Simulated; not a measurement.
CH$_{10}$ClPSi$_{3}$ (SMILES [SiH3][Si]([SiH3])(P)CCl)

Input file:

```
crystal:
  periodic: [false, false, false]
  atoms:
    - { symbol: Si, position_ang: [-1.1499, -1.0514, -1.5914] }
    - { symbol: Si, position_ang: [-0.0089, -0.2252, 0.2303] }
    - { symbol: Si, position_ang: [1.0825, 1.6107, -0.5976] }
    - { symbol: P, position_ang: [1.3995, -1.7622, 1.028] }
    - { symbol: C, position_ang: [-1.2596, 0.2666, 1.4778] }
    - { symbol: Cl, position_ang: [-0.4755, 0.9782, 2.9076] }
    - { symbol: H, position_ang: [-0.2027, -1.4483, -2.6646] }
    - { symbol: H, position_ang: [-1.9575, -2.2303, -1.1846] }
    - { symbol: H, position_ang: [-2.0734, -0.0095, -2.1087] }
    - { symbol: H, position_ang: [1.9738, 1.2067, -1.7157] }
    - { symbol: H, position_ang: [0.0955, 2.5994, -1.1028] }
    - { symbol: H, position_ang: [1.9139, 2.2488, 0.4547] }
    - { symbol: H, position_ang: [2.0942, -0.9273, 1.9362] }
    - { symbol: H, position_ang: [2.377, -1.6825, 0.0075] }
    - { symbol: H, position_ang: [-1.8473, -0.5867, 1.8294] }
    - { symbol: H, position_ang: [-1.9615, 1.0131, 1.094] }
basis:
  gaussian:
    orbitals: def2-SVP
hamiltonian:
  xc:
    name: B97M-V
output:
  orbitals: {}
  forces: true
```

Command:

```sh
python run_energy.py
```

Not at a stationary point (largest force 1.2 eV/Å).

Theory: SCF B97M-V, Gaussian basis.

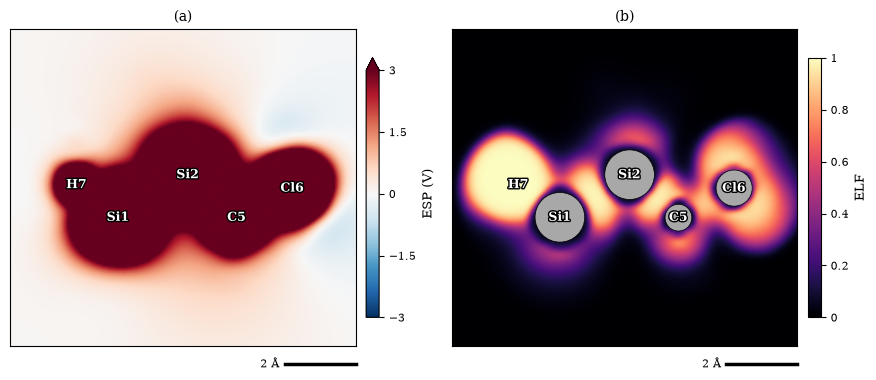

Figure 1. (a) molecular electrostatic potential; (b) electron localisation function on the plane of atoms Si1, Si2 and C5. Grey discs cover the atomic cores in the ELF map.

**What do the fields say about this system?**

- The section cuts through Si, C, Cl and H sites.
- C–Cl (1.78 Å): the ELF peaks at about 0.90 between the atoms, as expected for a shared electron pair.
- C–Si (1.83 Å): the ELF peaks at about 0.95 between the atoms; a shared electron pair.
- Si–Si (2.30 Å): the ELF peaks at about 1 between the atoms (a covalent bond).
- Si–H (1.49 Å): the ELF climbs to about 1 towards the hydrogen, as it does in any bond to H.
- The ELF also peaks beside Cl6, away from the bonds: lone-pair regions.
- In this plane, outside the dense part of the molecule, the potential is most negative (−0.5 V) near Cl6.

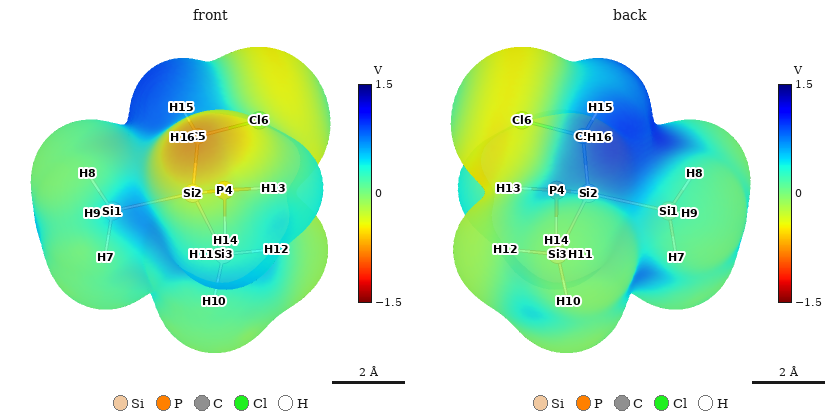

Figure 2. The electrostatic potential painted on the density surface at 0.001 e/bohr³, seen from the front and from behind; red is negative and blue positive.

**Where is the surface potential most negative and most positive?**

The most negative region (about −0.7 V) lies over P4, the most positive (about +1.0 V) over Si1, C5 and H16.

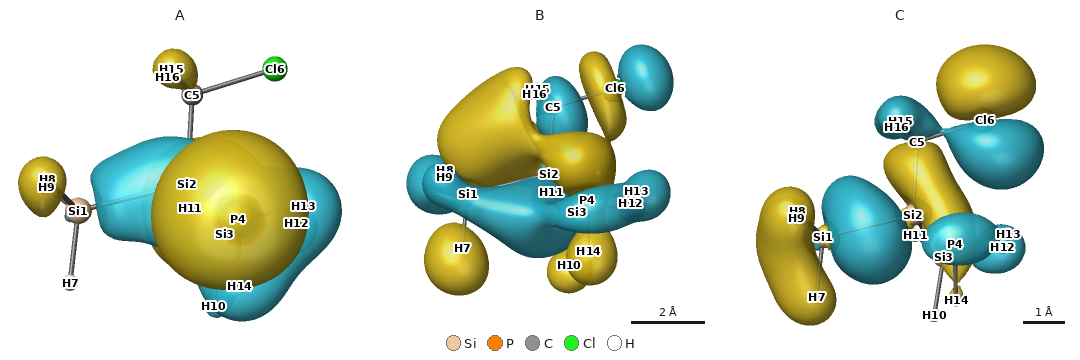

Figure 3. Three frontier orbitals at ±0.06 Å⁻³ᐟ² (yellow and cyan are the two phases), in no order.

**Which picture is the HOMO−1, the HOMO and the LUMO?**

C is the HOMO−1 (−7.13 eV). By Hirshfeld shares it lies mainly on Cl6 (about 40 %), Si1 (about 15 %), Si2 (about 15 %) and C5 (about 10 %). A is the HOMO (−6.43 eV). Its weight (Hirshfeld) is mainly on P4 (about 55 %), Si2 (about 15 %) and Si3 (about 15 %). B is the LUMO (−1.22 eV). It lies mainly on Si2 (about 20 %), Si1 (about 20 %), P4 (about 10 %), C5 (about 10 %), Cl6 (about 10 %) and Si3 (about 5 %).

**What is the HOMO–LUMO gap?**

5.21 eV between the orbital energies.

Cost: the run behind this (16 atoms in its input) took 81 s (wall time) on one thread of Arm Neoverse N1. The host was shared, and the program was a development build.
